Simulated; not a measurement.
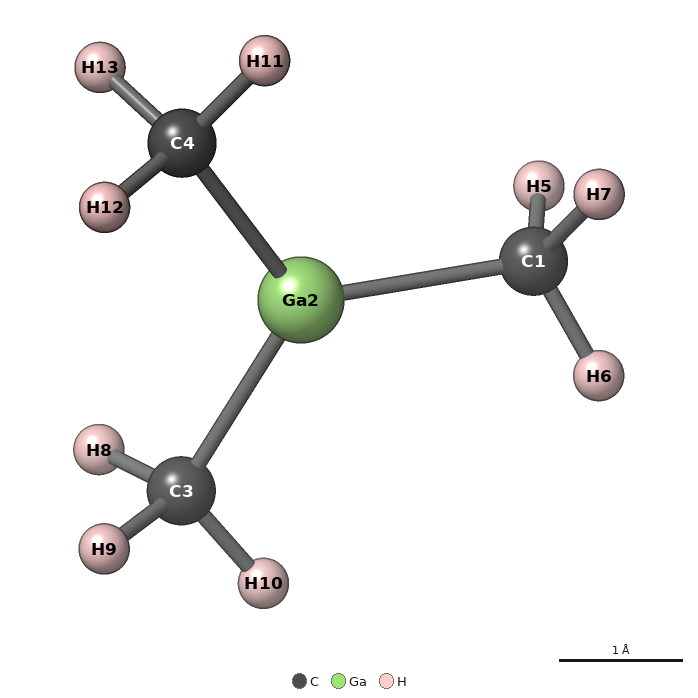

The atoms are numbered. The geometry was computed by an optimisation with PBE0-D4/def2-TZVP. No frequency run is at hand to confirm it as a minimum.

What are the angles Ga2–C1–H5, Ga2–C1–H6, C1–Ga2–C3, C3–Ga2–C4, Ga2–C3–H10, Ga2–C3–H9, Ga2–C3–H8?

```
     angle  degrees
 Ga2–C1–H5    109.1
 Ga2–C1–H6    112.1
 C1–Ga2–C3    120.5
 C3–Ga2–C4    119.0
Ga2–C3–H10    112.6
 Ga2–C3–H9    111.2
 Ga2–C3–H8    109.5
```

Time and hardware: the PBE0-D4/def2-TZVP relaxation behind this (13 atoms in its input) took 22 s of wall time on 4 threads (processor not recorded). The program was a development build.
